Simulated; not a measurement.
Geometry relaxation of Cs$_{3}$NaI$_{4}$ (part 1 of 2)

- system: Cs$_{3}$NaI$_{4}$ (C2/m, 8 atoms in the cell)
- method: DFT, r2SCAN+rVV10, plane waves, PAW

The structure was built on a prototype by a generator; it need not be a known phase. The run did not end well. The geometry comes from this level: PBEsol.

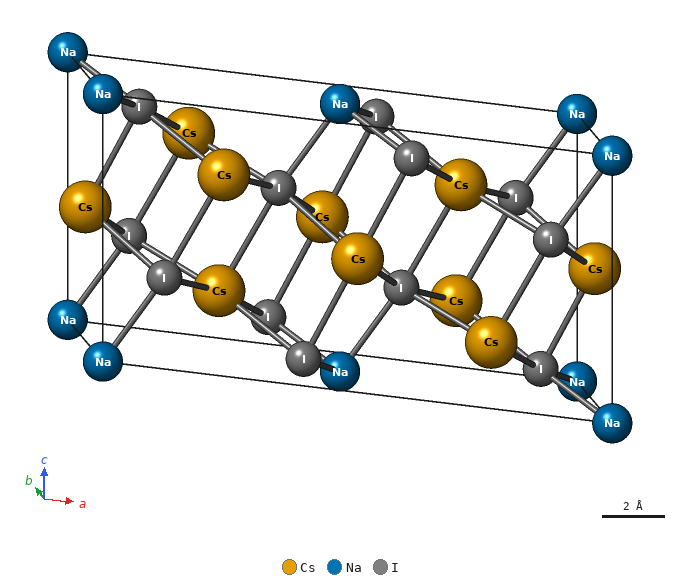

The structure as given in the input (ball-and-stick view of the cell 2 times as large as that of the calculation, set on its symmetry axes, seen slightly off an axis). An atom can appear more than once, as a periodic image. Near neighbours in the periodic cell (some may lie outside the picture): Cs has 6 I at 3.72 to 3.88 Å; Na has 6 I at 3.37 to 3.38 Å; I has 4 Cs at 3.72 to 3.82 Å and 2 Na at 3.37 Å; I has 5 Cs at 3.75 to 3.88 Å and 1 Na at 3.38 Å.

## Input file
```yaml
crystal:
  lattice:
    - [8.6037385067, -2.5755478519, -0.0425384274]
    - [8.6037385067, 2.5755478519, -0.0425384274]
    - [-1.5900970742, 0.0, 8.8586353869]
  atoms:
    - { symbol: Cs, position: [0.5, 0.5, 0.5] }
    - { symbol: Cs, position: [0.7624469306, 0.7624469306, 0.2475192616] }
    - { symbol: Cs, position: [0.2375530694, 0.2375530694, 0.7524807384] }
    - { symbol: Na, position: [0.0, 0.0, 0.0] }
    - { symbol: I, position: [0.3939558606, 0.3939558606, 0.1007804928] }
    - { symbol: I, position: [0.6060441394, 0.6060441394, 0.8992195072] }
    - { symbol: I, position: [0.1206569872, 0.1206569872, 0.3415268425] }
    - { symbol: I, position: [0.8793430128, 0.8793430128, 0.6584731575] }
kpoints:
  mp_grid: { grid: [6, 6, 4] }
hamiltonian:
  xc: r2scan
  dispersion: rvv10
scf:
  occupations: { method: fermi_dirac, width: 0.03 }
relax:
  f_tol: 0.01
  cell: {}
  max_steps: 120
```

Run on 4 threads of AMD EPYC (Zen 3), 189 GiB of memory available, shared host.

Command:
```bash
dft run input.yaml --threads 4 --pin off --max-ram 4608MiB --backend cpu --events-out ev --progress --plain --runs-dir out
```

## What the program printed
```
Engine: dft, x86_64-unknown-linux-gnu
Pseudopotentials: kind: paw
Pseudopotential: Cs, paw, valence charge 9, recommended cutoff 500 eV (meta_gga), Cs.paw
Pseudopotential: Na, paw, valence charge 9, recommended cutoff 500 eV (meta_gga), Na.paw
Pseudopotential: I, paw, valence charge 17, recommended cutoff 500 eV (meta_gga), I.paw
Functional definition: r2SCAN+rVV10
  parameter k0 = 0.174
  parameter k1 = 0.065
  parameter a1 = 4.9479
  exchange = r2scan_x(k0 = k0, k1 = k1, a1 = a1)
  correlation = r2scan_c + rvv10(11.95, 0.0093)
Crystal: 8 atoms, lattice volume = 392.255 Å³
Basis set: ecut = 500 eV, 9935 PW (Γ), exchange–correlation on 300×300×300 points (64 copies of the dense FFT grid, shifted against one another)
Bands: 63, of which v1, the nominal top of the filled ones, is band 52 counted from 1 (51 counted from 0)
Symmetry: 4 space group operations
Space group: C2/m (ITA 12), of the structure as read, at distance tolerance 7.3e-5 Å
k-points: 47 of 144
Non-local potential: Cs, projectors of the file, l = 0: 3, l = 1: 2, l = 2: 2, l = 3: 2
Non-local potential: Na, projectors of the file, l = 0: 3, l = 1: 2, l = 2: 1
Non-local potential: I, projectors of the file, l = 0: 2, l = 1: 2, l = 2: 2, l = 3: 2
PAW form: soft (Blöchl's): semilocal exchange-correlation on the pseudo side does not see the compensation charge
rVV10 density: all electrons in the spheres
PAW frozen core: Cs, regenerated for the run's functional (the file was generated under x = pbe(κ = 0.804, μ = 0.2195149727645171), c = pbe(β = 0.06672455060314922))
PAW frozen core: Na, regenerated for the run's functional (the file was generated under x = pbe(κ = 0.804, μ = 0.2195149727645171), c = pbe(β = 0.06672455060314922))
PAW frozen core: I, regenerated for the run's functional (the file was generated under x = pbe(κ = 0.804, μ = 0.2195149727645171), c = pbe(β = 0.06672455060314922))
PAW one-centre angular grid: Cs, 302 points (default); XC on 160 Gauss nodes
PAW one-centre angular grid: Na, 302 points (default); XC on 339 of its mesh's 2595 points in the sphere
PAW one-centre angular grid: I, 590 points (default); XC on 160 Gauss nodes
Initial density: superposition of atomic densities (neutral atoms: chi_scale 0, normalization atom), corrected by the library's trained network
Initial wavefunctions: pseudopotential atomic-orbital guess
Functional: x = r2scan, c = r2scan + rvv10(b = 11.95, C = 0.0093); τ floored in thin density (d = 2e-4 eV/Å³)
SCF iter   1: F=—  HF=-48656.077501 eV  |F-HF|=—  |Δ(HF+E_count)|=         —  Δρ=3.19e-3  dr2=4.19e-2  dr2_τ=2.54e-3  ethr=1.77e-3  ⟨swp⟩=13.2  Hψ=15688  notcnv=0  defer=19
preconditioner: auto → Resta (q_TF=auto, 2.187 Å⁻¹)  ε∞=2.5  [insulator: Δε(μ)=4.254 eV  Ē_g=10.816 eV  σ=0.030 eV  W_gap=1.00  n_scr=62 (ndim 8)  ℏωp=13.3 eV  f_vac=0.135  D(μ)=0.00/eV (n_scr^D=0)  ε∞_Penn≈2.5]
SCF iter   2: F=—  HF=-48656.125664 eV  |F-HF|=—  |Δ(HF+E_count)|=   4.82e-2  Δρ=1.21e-3  dr2=6.48e-3  dr2_τ=4.97e-4  ethr=4.03e-5  ⟨swp⟩=3.9  Hψ=6654  notcnv=0  defer=200
SCF iter   3: F=—  HF=-48656.125364 eV  |F-HF|=—  |Δ(HF+E_count)|=   3.00e-4  Δρ=2.95e-4  dr2=3.46e-4  dr2_τ=4.35e-5  ethr=6.23e-6  ⟨swp⟩=2.0  Hψ=5522  notcnv=0  defer=106
automatic band count: iteration 3 solves 61 bands in place of 63: the levels show a gap, and the empty bands left out lie too high to hold charge; the band table lists the bands solved (type scf.n_extra_bands for more)
SCF iter   4: F=—  HF=-48656.125600 eV  |F-HF|=—  |Δ(HF+E_count)|=   2.36e-4  Δρ=8.65e-5  dr2=3.52e-5  dr2_τ=1.73e-6  ethr=3.33e-7  ⟨swp⟩=2.0  Hψ=4083  notcnv=0  defer=106
SCF iter   5: F=—  HF=-48656.125733 eV  |F-HF|=—  |Δ(HF+E_count)|=   1.33e-4  Δρ=2.27e-5  dr2=2.67e-6  dr2_τ=7.86e-8  ethr=3.38e-8  ⟨swp⟩=3.7  Hψ=5172  notcnv=0  defer=106
SCF iter   6: F=—  HF=-48656.125734 eV  |F-HF|=—  |Δ(HF+E_count)|=   1.24e-6  Δρ=5.35e-6  dr2=1.40e-7  dr2_τ=7.56e-9  ethr=2.57e-9  ⟨swp⟩=2.0  Hψ=5158  notcnv=0  defer=106
SCF iter   7: F=-48656.125734 eV  HF=-48656.125734 eV  |F-HF|=3.83e-9  |Δ(HF+E_count)|=   6.53e-8  Δρ=1.35e-6  dr2=9.86e-9  dr2_τ=3.46e-10  ethr=9.62e-11  ⟨swp⟩=4.3  Hψ=9374  notcnv=0
SCF 1 converged in 7 iterations: F = -48656.125734 eV  dr2 = 9.86e-9
  greatest PAW one-centre occupation: 1.000 electrons in one spin orbital (limit 2), on the Na atom at site 3 (counted from 0), in its partial waves of l = 0
relax step   1: F+E_penalty+E_count = -48656.12573421 eV  Δ(F+E_penalty+E_count) = +0.000e0 eV  max|allowed force component| = 4.190e-2 eV/Å  Δτ_max = 0.0000 Å  P = +0.167 GPa  Ω = 392.255 Å³  (7 SCF iters, dr2 threshold 1.00e-7 eV, accepted)
Crystal: 8 atoms, lattice volume = 394.441 Å³
Basis set: ecut = 500 eV, 9987 PW (Γ), exchange–correlation on 300×300×300 points (64 copies of the dense FFT grid, shifted against one another)
rVV10 density: all electrons in the spheres
Initial density: handed on by an earlier stage of this run
Initial wavefunctions: those handed on with the density
iter 1 solved again at ethr=4.14e-6 eV; its pass at ethr=3.10e-3 eV (dr2=4.30e-3 eV) is discarded
SCF iter   1: F=—  HF=-48656.122080 eV  |F-HF|=—  |Δ(HF+E_count)|=         —  Δρ=8.57e-4  dr2=5.89e-3  dr2_τ=1.01e-2  ethr=4.14e-6  ⟨swp⟩=2.8  Hψ=15964  notcnv=0
automatic band count: iteration 1 solves 60 bands in place of 63: the levels show a gap, and the empty bands left out lie too high to hold charge; the band table lists the bands solved (type scf.n_extra_bands for more)
preconditioner: auto → Resta (q_TF=auto, 2.185 Å⁻¹)  ε∞=2.6  [insulator: Δε(μ)=4.200 eV  Ē_g=10.415 eV  σ=0.030 eV  W_gap=1.00  n_scr=62 (ndim 8)  ℏωp=13.2 eV  f_vac=0.132  D(μ)=0.00/eV (n_scr^D=0)  ε∞_Penn≈2.6]
SCF iter   2: F=—  HF=-48656.130963 eV  |F-HF|=—  |Δ(HF+E_count)|=   8.88e-3  Δρ=4.12e-4  dr2=4.65e-4  dr2_τ=1.54e-5  ethr=4.14e-6  ⟨swp⟩=3.0  Hψ=6957  notcnv=0
SCF iter   3: F=—  HF=-48656.130933 eV  |F-HF|=—  |Δ(HF+E_count)|=   3.03e-5  Δρ=1.49e-4  dr2=5.65e-5  dr2_τ=1.83e-6  ethr=4.47e-7  ⟨swp⟩=2.0  Hψ=3805  notcnv=0
SCF iter   4: F=—  HF=-48656.131048 eV  |F-HF|=—  |Δ(HF+E_count)|=   1.16e-4  Δρ=2.06e-5  dr2=3.21e-6  dr2_τ=5.69e-8  ethr=5.44e-8  ⟨swp⟩=2.0  Hψ=3776  notcnv=0
SCF iter   5: F=—  HF=-48656.131049 eV  |F-HF|=—  |Δ(HF+E_count)|=   4.99e-7  Δρ=6.23e-6  dr2=2.18e-7  dr2_τ=5.90e-9  ethr=3.09e-9  ⟨swp⟩=2.0  Hψ=4277  notcnv=0
SCF iter   6: F=-48656.131049 eV  HF=-48656.131049 eV  |F-HF|=3.51e-9  |Δ(HF+E_count)|=   7.45e-8  Δρ=2.19e-6  dr2=1.87e-8  dr2_τ=6.75e-10  ethr=1.61e-10  ⟨swp⟩=5.0  Hψ=9655  notcnv=0
SCF 2 converged in 6 iterations: F = -48656.131049 eV  dr2 = 1.87e-8
relax step   2: F+E_penalty+E_count = -48656.13104886 eV  Δ(F+E_penalty+E_count) = -5.315e-3 eV  max|allowed force component| = 1.866e-2 eV/Å  Δτ_max = 0.0231 Å  P = +0.057 GPa  Ω = 394.441 Å³  energy of the carried Pulay correction = -1.447e-4 eV  (6 SCF iters, dr2 threshold 1.68e-7 eV, accepted)
Crystal: 8 atoms, lattice volume = 395.773 Å³
Basis set: ecut = 500 eV, 10047 PW (Γ), exchange–correlation on 300×300×300 points (64 copies of the dense FFT grid, shifted against one another)
rVV10 density: all electrons in the spheres
iter 1 solved again at ethr=2.43e-6 eV; its pass at ethr=3.10e-3 eV (dr2=2.52e-3 eV) is discarded
SCF iter   1: F=—  HF=-48656.126703 eV  |F-HF|=—  |Δ(HF+E_count)|=         —  Δρ=6.27e-4  dr2=3.22e-3  dr2_τ=5.39e-3  ethr=2.43e-6  ⟨swp⟩=3.1  Hψ=16231  notcnv=0
automatic band count: iteration 1 solves 60 bands in place of 63: the levels show a gap, and the empty bands left out lie too high to hold charge; the band table lists the bands solved (type scf.n_extra_bands for more)
preconditioner: auto → Resta (q_TF=auto, 2.184 Å⁻¹)  ε∞=2.6  [insulator: Δε(μ)=4.190 eV  Ē_g=10.412 eV  σ=0.030 eV  W_gap=1.00  n_scr=62 (ndim 8)  ℏωp=13.2 eV  f_vac=0.132  D(μ)=0.00/eV (n_scr^D=0)  ε∞_Penn≈2.6]
SCF iter   2: F=—  HF=-48656.132581 eV  |F-HF|=—  |Δ(HF+E_count)|=   5.88e-3  Δρ=3.02e-4  dr2=2.89e-4  dr2_τ=9.37e-6  ethr=2.43e-6  ⟨swp⟩=3.0  Hψ=6964  notcnv=0
SCF iter   3: F=—  HF=-48656.132558 eV  |F-HF|=—  |Δ(HF+E_count)|=   2.30e-5  Δρ=1.04e-4  dr2=3.18e-5  dr2_τ=1.09e-6  ethr=2.78e-7  ⟨swp⟩=2.0  Hψ=3804  notcnv=0
SCF iter   4: F=—  HF=-48656.132681 eV  |F-HF|=—  |Δ(HF+E_count)|=   1.23e-4  Δρ=1.69e-5  dr2=2.03e-6  dr2_τ=3.72e-8  ethr=3.06e-8  ⟨swp⟩=2.0  Hψ=3787  notcnv=0
SCF iter   5: F=—  HF=-48656.132681 eV  |F-HF|=—  |Δ(HF+E_count)|=   5.44e-7  Δρ=4.99e-6  dr2=1.30e-7  dr2_τ=3.78e-9  ethr=1.96e-9  ⟨swp⟩=2.0  Hψ=4244  notcnv=0
SCF iter   6: F=-48656.132681 eV  HF=-48656.132681 eV  |F-HF|=2.20e-9  |Δ(HF+E_count)|=   5.30e-8  Δρ=1.73e-6  dr2=1.20e-8  dr2_τ=4.29e-10  ethr=3.90e-11  ⟨swp⟩=5.2  Hψ=9977  notcnv=0
SCF 3 converged in 6 iterations: F = -48656.132681 eV  dr2 = 1.20e-8
relax step   3: F+E_penalty+E_count = -48656.13268143 eV  Δ(F+E_penalty+E_count) = -1.633e-3 eV  max|allowed force component| = 2.809e-3 eV/Å  Δτ_max = 0.0187 Å  P = -0.016 GPa  Ω = 395.773 Å³  energy of the carried Pulay correction = -2.324e-4 eV  (6 SCF iters, dr2 threshold 4.06e-8 eV, accepted)
Crystal: 8 atoms, lattice volume = 395.686 Å³
Basis set: ecut = 500 eV, 10045 PW (Γ), exchange–correlation on 300×300×300 points (64 copies of the dense FFT grid, shifted against one another)
rVV10 density: all electrons in the spheres
iter 1 solved again at ethr=9.41e-8 eV; its pass at ethr=3.10e-3 eV (dr2=9.78e-5 eV) is discarded
SCF iter   1: F=—  HF=-48656.132474 eV  |F-HF|=—  |Δ(HF+E_count)|=         —  Δρ=1.06e-4  dr2=6.48e-5  dr2_τ=1.67e-4  ethr=9.41e-8  ⟨swp⟩=3.8  Hψ=16666  notcnv=0
automatic band count: iteration 1 solves 60 bands in place of 63: the levels show a gap, and the empty bands left out lie too high to hold charge; the band table lists the bands solved (type scf.n_extra_bands for more)
preconditioner: auto → Resta (q_TF=auto, 2.184 Å⁻¹)  ε∞=2.6  [insulator: Δε(μ)=4.194 eV  Ē_g=10.417 eV  σ=0.030 eV  W_gap=1.00  n_scr=62 (ndim 8)  ℏωp=13.2 eV  f_vac=0.132  D(μ)=0.00/eV (n_scr^D=0)  ε∞_Penn≈2.6]
SCF iter   2: F=—  HF=-48656.132830 eV  |F-HF|=—  |Δ(HF+E_count)|=   3.56e-4  Δρ=5.36e-5  dr2=9.13e-6  dr2_τ=3.42e-7  ethr=6.23e-8  ⟨swp⟩=2.0  Hψ=5587  notcnv=0
SCF iter   3: F=—  HF=-48656.132946 eV  |F-HF|=—  |Δ(HF+E_count)|=   1.15e-4  Δρ=1.54e-5  dr2=7.71e-7  dr2_τ=2.70e-8  ethr=8.78e-9  ⟨swp⟩=2.0  Hψ=3807  notcnv=0
SCF iter   4: F=—  HF=-48656.132947 eV  |F-HF|=—  |Δ(HF+E_count)|=   1.02e-6  Δρ=3.09e-6  dr2=6.05e-8  dr2_τ=1.36e-9  ethr=7.41e-10  ⟨swp⟩=2.0  Hψ=4268  notcnv=0
SCF iter   5: F=—  HF=-48656.132947 eV  |F-HF|=—  |Δ(HF+E_count)|=   4.72e-8  Δρ=8.77e-7  dr2=4.16e-9  dr2_τ=1.11e-10  ethr=5.82e-11  ⟨swp⟩=2.0  Hψ=3944  notcnv=0
SCF iter   6: F=—  HF=-48656.132947 eV  |F-HF|=—  |Δ(HF+E_count)|=   3.17e-9  Δρ=3.04e-7  dr2=3.66e-10  dr2_τ=1.46e-11  ethr=4.00e-12  ⟨swp⟩=2.0  Hψ=5123  notcnv=0
SCF iter   7: F=-48656.132947 eV  HF=-48656.132947 eV  |F-HF|=0.00e0  |Δ(HF+E_count)|=    0.00e0  Δρ=7.34e-8  dr2=2.47e-11  dr2_τ=7.55e-13  ethr=1.00e-12  ⟨swp⟩=5.0  Hψ=10398  notcnv=0
SCF 4 converged in 7 iterations: F = -48656.132947 eV  dr2 = 2.47e-11
relax step   4: F+E_penalty+E_count = -48656.13294668 eV  Δ(F+E_penalty+E_count) = -2.652e-4 eV  max|allowed force component| = 4.185e-3 eV/Å  Δτ_max = 0.0020 Å  P = -0.018 GPa  Ω = 395.686 Å³  energy of the carried Pulay correction = -2.267e-4 eV  (7 SCF iters, accepted)
Crystal: 8 atoms, lattice volume = 395.200 Å³
Basis set: ecut = 500 eV, 10021 PW (Γ), exchange–correlation on 300×300×300 points (64 copies of the dense FFT grid, shifted against one another)
rVV10 density: all electrons in the spheres
iter 1 solved again at ethr=1.80e-7 eV; its pass at ethr=3.10e-3 eV (dr2=1.87e-4 eV) is discarded
SCF iter   1: F=—  HF=-48656.132215 eV  |F-HF|=—  |Δ(HF+E_count)|=         —  Δρ=1.44e-4  dr2=9.88e-5  dr2_τ=3.33e-4  ethr=1.80e-7  ⟨swp⟩=3.8  Hψ=16672  notcnv=0
automatic band count: iteration 1 solves 60 bands in place of 63: the levels show a gap, and the empty bands left out lie too high to hold charge; the band table lists the bands solved (type scf.n_extra_bands for more)
preconditioner: auto → Resta (q_TF=auto, 2.184 Å⁻¹)  ε∞=2.6  [insulator: Δε(μ)=4.203 eV  Ē_g=10.420 eV  σ=0.030 eV  W_gap=1.00  n_scr=62 (ndim 8)  ℏωp=13.2 eV  f_vac=0.131  D(μ)=0.00/eV (n_scr^D=0)  ε∞_Penn≈2.6]
SCF iter   2: F=—  HF=-48656.133065 eV  |F-HF|=—  |Δ(HF+E_count)|=   8.50e-4  Δρ=7.34e-5  dr2=1.65e-5  dr2_τ=6.82e-7  ethr=9.50e-8  ⟨swp⟩=2.0  Hψ=5640  notcnv=0
SCF iter   3: F=—  HF=-48656.133068 eV  |F-HF|=—  |Δ(HF+E_count)|=   3.41e-6  Δρ=2.04e-5  dr2=1.35e-6  dr2_τ=5.20e-8  ethr=1.59e-8  ⟨swp⟩=2.1  Hψ=4212  notcnv=0
SCF iter   4: F=—  HF=-48656.133187 eV  |F-HF|=—  |Δ(HF+E_count)|=   1.18e-4  Δρ=4.88e-6  dr2=1.13e-7  dr2_τ=2.85e-9  ethr=1.30e-9  ⟨swp⟩=2.0  Hψ=4277  notcnv=0
SCF iter   5: F=—  HF=-48656.133187 eV  |F-HF|=—  |Δ(HF+E_count)|=   1.55e-7  Δρ=1.46e-6  dr2=1.04e-8  dr2_τ=2.04e-10  ethr=1.09e-10  ⟨swp⟩=2.0  Hψ=5264  notcnv=0
SCF iter   6: F=—  HF=-48656.133187 eV  |F-HF|=—  |Δ(HF+E_count)|=   9.35e-9  Δρ=2.84e-7  dr2=3.55e-10  dr2_τ=1.17e-11  ethr=9.96e-12  ⟨swp⟩=2.0  Hψ=5264  notcnv=0
SCF iter   7: F=-48656.133187 eV  HF=-48656.133187 eV  |F-HF|=1.46e-11  |Δ(HF+E_count)|=  1.96e-10  Δρ=8.19e-8  dr2=3.14e-11  dr2_τ=9.94e-13  ethr=1.00e-12  ⟨swp⟩=5.1  Hψ=11013  notcnv=0
SCF 5 converged in 7 iterations: F = -48656.133187 eV  dr2 = 3.14e-11
relax step   5: F+E_penalty+E_count = -48656.13318687 eV  Δ(F+E_penalty+E_count) = -2.402e-4 eV  max|allowed force component| = 2.415e-3 eV/Å  Δτ_max = 0.0020 Å  P = -0.007 GPa  Ω = 395.200 Å³  energy of the carried Pulay correction = -1.947e-4 eV  (7 SCF iters, accepted)
rVV10 density: all electrons in the spheres
Initial wavefunctions: pseudopotential atomic-orbital guess (no wavefunctions were taken with the density)
iter 1 solved again at ethr=2.43e-7 eV; its pass at ethr=3.10e-3 eV (dr2=2.53e-4 eV) is discarded
SCF iter   1: F=—  HF=-48656.133133 eV  |F-HF|=—  |Δ(HF+E_count)|=         —  Δρ=3.83e-5  dr2=1.44e-7  dr2_τ=2.40e-7  ethr=2.43e-7  ⟨swp⟩=4.1  Hψ=24621  notcnv=0
eigensolver tolerance schedule: the retry pair's looser diagonalisation over-reported the residual by 1750.34 of it (diagonalisation noise at 0.16 of the residual, at the tolerance the schedule requests for it); recorded, not acted on — ethr = c·dr2/N_el stays at c = 1.0e-1
preconditioner: auto → Resta (q_TF=auto, 2.184 Å⁻¹)  ε∞=2.5  [insulator: Δε(μ)=4.202 eV  Ē_g=10.789 eV  σ=0.030 eV  W_gap=1.00  n_scr=62 (ndim 8)  ℏωp=13.2 eV  f_vac=0.131  D(μ)=0.00/eV (n_scr^D=0)  ε∞_Penn≈2.5]
SCF iter   2: F=—  HF=-48656.133409 eV  |F-HF|=—  |Δ(HF+E_count)|=   2.76e-4  Δρ=1.93e-5  dr2=3.61e-8  dr2_τ=7.73e-7  ethr=1.39e-10  ⟨swp⟩=3.0  Hψ=6074  notcnv=0
SCF iter   3: F=—  HF=-48656.133417 eV  |F-HF|=—  |Δ(HF+E_count)|=   8.29e-6  Δρ=6.17e-7  dr2=2.19e-10  dr2_τ=5.30e-10  ethr=3.47e-11  ⟨swp⟩=2.0  Hψ=5405  notcnv=0
```

The r2SCAN+rVV10 relaxation behind this (8 atoms in its input) was stopped at its time limit after 7.6 min of wall time on 4 threads of AMD EPYC (Zen 3). The machine was shared with other jobs. The program was a development build.
